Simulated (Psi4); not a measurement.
# SiCl4 (silicon tetrachloride): PBE/cc-pVDZ

Aim: the energy change on altering one bond length of SiCl4 (silicon tetrachloride) at PBE/cc-pVDZ, from 2 runs. 

The results are computed with Psi4 1.11.

12 further runs of the same task are left out: 12 that didn't finish.

### 1 The structure to begin with

SiCl4 has 5 atoms, charge 0, and is taken as a singlet. SMILES: `Cl[Si](Cl)(Cl)Cl`. The shape is that of a PBE0-D4/def2-TZVP optimisation.

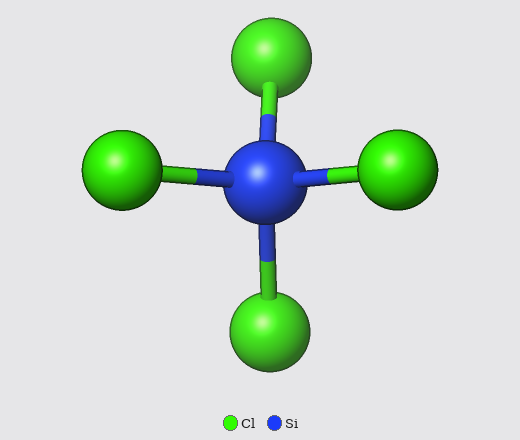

The structure, seen from a chosen angle (chlorine green, silicon blue).

### 2 A single-point energy at PBE/cc-pVDZ

input.inp

```
memory 1600 mb

molecule system {
  0 1
  Cl
  Si 1 R2
  Cl 2 R3 1 A3
  Cl 2 R4 1 A4 3 D4
  Cl 2 R5 1 A5 3 D5

  R2 = 2.021457
  R3 = 2.021513
  A3 = 109.46857
  R4 = 2.021503
  A4 = 109.4693
  D4 = 119.99588
  R5 = 2.021491
  A5 = 109.47423
  D5 = -120.00161
  units angstrom
  symmetry c1
  no_reorient
  no_com
}

set {
  basis cc-pVDZ
  puream true
  e_convergence 1e-09
  d_convergence 1e-08
  scf_type pk
  dft_radial_points 99
  dft_spherical_points 590
}

result, w = energy('pbe', return_wfn=True)
oeprop(w, 'WIBERG_LOWDIN_INDICES', 'QUADRUPOLE', 'LOWDIN_CHARGES')
print_variables()
```

On the command line:

```
$ psi4 input.inp input.out -n 1
```

input.out:

```text
Psi4 1.11 release

   => Loading Basis Set <=

    Name: CC-PVDZ
    Role: ORBITAL
    Keyword: BASIS

         ---------------------------------------------------------
                                   SCF
                              RKS Reference
                        1 Threads,   1525 MiB Core
         ---------------------------------------------------------

  ==> Geometry <==

    Molecular point group: c1
    Full point group: C1

    Geometry (in Angstrom), charge = 0, multiplicity = 1:

       Center              X                  Y                   Z               Mass
    ------------   -----------------  -----------------  -----------------  -----------------
         CL          -0.000032355751     0.000026035612    -2.021455619806    34.968852682000
         SI          -0.000032355751     0.000026035612     0.000001380194    27.976926534650
         CL          -0.000032355751    -1.905905869704     0.673750874790    34.968852682000
         CL           1.650606013370     0.952864291080     0.673771825013    34.968852682000
         CL          -1.650515415559     0.952994713149     0.673931815774    34.968852682000

  Running in c1 symmetry.

  Rotational constants: A =      0.04424  B =      0.04424  C =      0.04424 [cm^-1]
  Rotational constants: A =   1326.27521  B =   1326.24645  C =   1326.21059 [MHz]
  Nuclear repulsion =  527.177978422355636

  Charge       = 0
  Multiplicity = 1
  Electrons    = 82
  Nalpha       = 41
  Nbeta        = 41

  ==> Algorithm <==

  SCF Algorithm Type is PK.
  DIIS enabled.
  MOM disabled.
  Fractional occupation disabled.
  Guess Type is SAD.
  Energy threshold   = 1.00e-09
  Density threshold  = 1.00e-08
  Integral threshold = 1.00e-12

  ==> Primary Basis <==

  Basis Set: CC-PVDZ
    Blend: CC-PVDZ
    Number of shells: 40
    Number of basis functions: 90
    Number of Cartesian functions: 95
    Spherical Harmonics?: true
    Max angular momentum: 2

  ==> DFT Potential <==

   => LibXC <=

    Version 7.1.2

   => Composite Functional: PBE <=

    PBE GGA Exchange-Correlation Functional

    Deriv               =              1
    GGA                 =           TRUE
    Meta                =          FALSE

    Exchange Hybrid     =          FALSE
    MP2 Hybrid          =          FALSE

   => Exchange Functionals <=

    1.0000     XC_GGA_X_PBE

   => Correlation Functionals <=

    1.0000     XC_GGA_C_PBE

   => LibXC Density Thresholds  <==

    XC_GGA_C_PBE:  1.00E-12
    XC_GGA_X_PBE:  1.00E-15

   => Molecular Quadrature <=

    Radial Scheme          =       TREUTLER
    Pruning Scheme         =           NONE
    Nuclear Scheme         =       TREUTLER

    Blocking Scheme        =         OCTREE
    BS radius alpha        =              1
    Pruning alpha          =              1
    Radial Points          =             99
    Spherical Points       =            590
    Total Points           =         268618
    Total Blocks           =           2060
    Max Points             =            256
    Max Functions          =             90
    Weights Tolerance      =       1.00E-15

  ==> Integral Setup <==

  Using in-core PK algorithm.
   Calculation information:
      Number of atoms:                   5
      Number of AO shells:              40
      Number of primitives:            250
      Number of atomic orbitals:        95
      Number of basis functions:        90

      Integral cutoff                 1.00e-12
      Number of threads:                 1

  Performing in-core PK
  Using 16773120 doubles for integral storage.
  We computed 311131 shell quartets total.
  Whereas there are 336610 unique shell quartets.

  ==> DiskJK: Disk-Based J/K Matrices <==

    J tasked:                  Yes
    K tasked:                   No
    wK tasked:                  No
    Memory [MiB]:              533
    Schwarz Cutoff:          1E-12

  Cached 100.0% of DFT collocation blocks in 0.597 [GiB].

  Minimum eigenvalue in the overlap matrix is 1.1819151339E-02.
  Reciprocal condition number of the overlap matrix is 3.4515353100E-03.
    Using symmetric orthogonalization.

  ==> Pre-Iterations <==

  SCF Guess: Superposition of Atomic Densities via on-the-fly atomic UHF (no occupation information).

   -------------------------
    Irrep   Nso     Nmo
   -------------------------
     A         90      90
   -------------------------
    Total      90      90
   -------------------------

  ==> Iterations <==

                        Total Energy        Delta E     RMS |[F,P]|

   @RKS iter SAD: -2129.85608191578376   -2.12986e+03   0.00000e+00
   @RKS iter   1: -2129.52991016880060    3.26172e-01   3.98871e-03 DIIS/ADIIS
   @RKS iter   2: -2129.54342923848844   -1.35191e-02   3.64306e-03 DIIS/ADIIS
   @RKS iter   3: -2129.60041185212685   -5.69826e-02   5.78388e-04 DIIS/ADIIS
   @RKS iter   4: -2129.60195022370863   -1.53837e-03   7.51140e-05 DIIS
   @RKS iter   5: -2129.60197660765607   -2.63839e-05   5.27693e-06 DIIS
   @RKS iter   6: -2129.60197674416168   -1.36506e-07   6.73270e-07 DIIS
   @RKS iter   7: -2129.60197674676692   -2.60525e-09   1.98633e-08 DIIS
   @RKS iter   8: -2129.60197674676601    9.09495e-13   2.08271e-08 DIIS
   @RKS iter   9: -2129.60197674676647   -4.54747e-13   7.33001e-10 DIIS
  Energy and wave function converged.

  ==> Post-Iterations <==

   Electrons on quadrature grid:
      Ntotal   =   82.0000000560 ; deviation = 5.600e-08

    Orbital Energies [Eh]
    ---------------------

    Doubly Occupied:

       1A   -100.698601     2A   -100.698598     3A   -100.698594
       4A   -100.698591     5A    -65.571683     6A     -9.201222
       7A     -9.201155     8A     -9.201151     9A     -9.201147
      10A     -7.023385    11A     -7.023383    12A     -7.023378
      13A     -7.023374    14A     -7.015565    15A     -7.015565
      16A     -7.015562    17A     -7.015562    18A     -7.015557
      19A     -7.015556    20A     -7.015555    21A     -7.015553
      22A     -5.192489    23A     -3.604396    24A     -3.604396
      25A     -3.604396    26A     -0.823192    27A     -0.774836
      28A     -0.774830    29A     -0.774825    30A     -0.506309
      31A     -0.409175    32A     -0.409170    33A     -0.409168
      34A     -0.334004    35A     -0.334003    36A     -0.324454
      37A     -0.324452    38A     -0.324450    39A     -0.294803
      40A     -0.294800    41A     -0.294798

    Virtual:

      42A     -0.054882    43A     -0.000104    44A     -0.000102
      45A     -0.000091    46A      0.170981    47A      0.211791
      48A      0.211794    49A      0.211796    50A      0.215496
      51A      0.215496    52A      0.305351    53A      0.305357
      54A      0.305358    55A      0.445477    56A      0.462390
      57A      0.462392    58A      0.503990    59A      0.503996
      60A      0.503998    61A      0.542553    62A      0.542554
      63A      0.542558    64A      0.605260    65A      0.605262
      66A      0.605266    67A      0.639209    68A      0.639210
      69A      0.639212    70A      0.649444    71A      0.649444
      72A      0.680076    73A      0.680077    74A      0.680090
      75A      0.705347    76A      0.705350    77A      0.705359
      78A      0.752091    79A      0.752103    80A      0.752113
      81A      0.819874    82A      0.943237    83A      0.943245
      84A      0.943278    85A      0.945855    86A      0.945860
      87A      1.226818    88A      1.226825    89A      1.226831
      90A      1.267602

    Final Occupation by Irrep:
              A
    DOCC [    41 ]
    NA   [    41 ]
    NB   [    41 ]

  @RKS Final Energy: -2129.60197674676647

   => Energetics <=

    Nuclear Repulsion Energy =            527.1779784223556362
    One-Electron Energy =               -3993.7779731069549598
    Two-Electron Energy =                1470.1663678999809690
    DFT Exchange-Correlation Energy =    -133.1683499621478006
    Empirical Dispersion Energy =           0.0000000000000000
    VV10 Nonlocal Energy =                  0.0000000000000000
    Total Energy =                      -2129.6019767467664678

Computation Completed

Properties will be evaluated at   0.000000,   0.000000,   0.000000 [a0]

Properties computed using the SCF density matrix

 Multipole Moments:

 ------------------------------------------------------------------------------------
     Multipole            Electronic (a.u.)      Nuclear  (a.u.)        Total (a.u.)
 ------------------------------------------------------------------------------------

 L = 1.  Multiply by 2.5417464519 to convert [e a0] to [Debye]
 Dipole X            :         -0.0000624           -0.0000244           -0.0000868
 Dipole Y            :          0.0000625            0.0000196            0.0000822
 Dipole Z            :         -0.0000658            0.0000010           -0.0000648
 Magnitude           :                                                    0.0001360

 ------------------------------------------------------------------------------------

	total time  =         26 seconds =       0.43 minutes

Properties will be evaluated at   0.000000,   0.000000,   0.000000 [a0]
OEProp: No title given, name of density matrix used for the following properties is 'SCF density'

 Multipole Moments:

 ------------------------------------------------------------------------------------
     Multipole            Electronic (a.u.)      Nuclear  (a.u.)        Total (a.u.)
 ------------------------------------------------------------------------------------

 L = 1.  Multiply by 2.5417464519 to convert [e a0] to [Debye]
 Dipole X            :         -0.0000624           -0.0000244           -0.0000868
 Dipole Y            :          0.0000625            0.0000196            0.0000822
 Dipole Z            :         -0.0000658            0.0000010           -0.0000648
 Magnitude           :                                                    0.0001360

 L = 2.  Multiply by 1.3450342976 to convert [e a0^2] to [Debye ang]
 Quadrupole XX       :       -376.8095062          330.7803179          -46.0291883
 Quadrupole XY       :          0.0039376           -0.0040839           -0.0001463
 Quadrupole XZ       :          0.0095648           -0.0096780           -0.0001132
 Quadrupole YY       :       -376.8052395          330.7757718          -46.0294677
 Quadrupole YZ       :         -0.0064629            0.0065682            0.0001053
 Quadrupole ZZ       :       -376.7896204          330.7605439          -46.0290765
 Traceless XX        :         -0.0080508            0.0081067            0.0000559
 Traceless YY        :         -0.0037841            0.0035606           -0.0002236
 Traceless ZZ        :          0.0118350           -0.0116673            0.0001677

 ------------------------------------------------------------------------------------
  Lowdin Charges: (a.u.)
   Center  Symbol    Alpha    Beta     Spin     Total
       1    CL     8.46331  8.46331  0.00000  0.07338
       2    SI     7.14670  7.14670  0.00000 -0.29341
       3    CL     8.46334  8.46334  0.00000  0.07333
       4    CL     8.46333  8.46333  0.00000  0.07334
       5    CL     8.46332  8.46332  0.00000  0.07336

  Total alpha = 41.00000, Total beta = 41.00000, Total charge = -0.00000

  Wiberg Bond Indices using Orthogonal Lowdin Orbitals:

  Irrep: 1 Size: 5 x 5

                 1                   2                   3                   4                   5

    1     0.00000000000000     1.53046168799045     0.05997081610578     0.05997045106268     0.05996612727464
    2     1.53046168799045     0.00000000000000     1.53037897658847     1.53039617216399     1.53042889964010
    3     0.05997081610578     1.53037897658847     0.00000000000000     0.05996785034442     0.05996711950782
    4     0.05997045106268     1.53039617216399     0.05996785034442     0.00000000000000     0.05996702475798
    5     0.05996612727464     1.53042889964010     0.05996711950782     0.05996702475798     0.00000000000000

  Atomic Valences:

 #  #
 Irrep: 1
      1:    1.710369082433548
      2:    6.121665736383020
      3:    1.710284762546493
      4:    1.710301498329083
      5:    1.710329171180550

  Variable Map:
  ----------------------------------------------------------------------------
  "CURRENT ENERGY"              =>   -2129.601976746766
  "CURRENT REFERENCE ENERGY"    =>   -2129.601976746766
  "DD SOLVATION ENERGY"         =>       0.000000000000
  "DFT FUNCTIONAL TOTAL ENERGY" =>   -2129.601976746766
  "DFT TOTAL ENERGY"            =>   -2129.601976746766
  "DFT VV10 ENERGY"             =>       0.000000000000
  "DFT XC ENERGY"               =>    -133.168349962148
  "GRID ELECTRONS ALPHA"        =>      41.000000028002
  "GRID ELECTRONS BETA"         =>      41.000000028002
  "GRID ELECTRONS TOTAL"        =>      82.000000056004
  "NUCLEAR REPULSION ENERGY"    =>     527.177978422356
  "ONE-ELECTRON ENERGY"         =>   -3993.777973106955
  "PCM POLARIZATION ENERGY"     =>       0.000000000000
  "PE ENERGY"                   =>       0.000000000000
  "SCF ITERATION ENERGY"        =>   -2129.601976746766
  "SCF ITERATIONS"              =>       9.000000000000
  "SCF TOTAL ENERGY"            =>   -2129.601976746766
  "TWO-ELECTRON ENERGY"         =>    1470.166367899981
  "XC GRID RADIAL POINTS"       =>      99.000000000000
  "XC GRID SPHERICAL POINTS"    =>     590.000000000000
  "XC GRID TOTAL POINTS"        =>  268618.000000000000

  Array Variable Map:
  ----------------------------------------------------------------------------
  "CURRENT DIPOLE"              =>      -0.000086781563 ... -0.000064806913 1 by 3
  "DIPOLE"                      =>      -0.000086781563 ... -0.000064806913 1 by 3
  "QUADRUPOLE"                  =>     -46.029188298334 ... -46.029076485309 1 by 6
  "SCF DIPOLE"                  =>      -0.000086781563 ... -0.000064806913 1 by 3
  "SCF TOTAL ENERGIES"          =>   -2129.856081915784 ... -2129.601976746766 1 by 10

    Psi4 run time: 0:00:26.49
```

Wall time 28 s (1 thread of AMD EPYC 9R14 (Zen 4), shared host); peak memory 1 GiB.

[end of part 1 of 2]
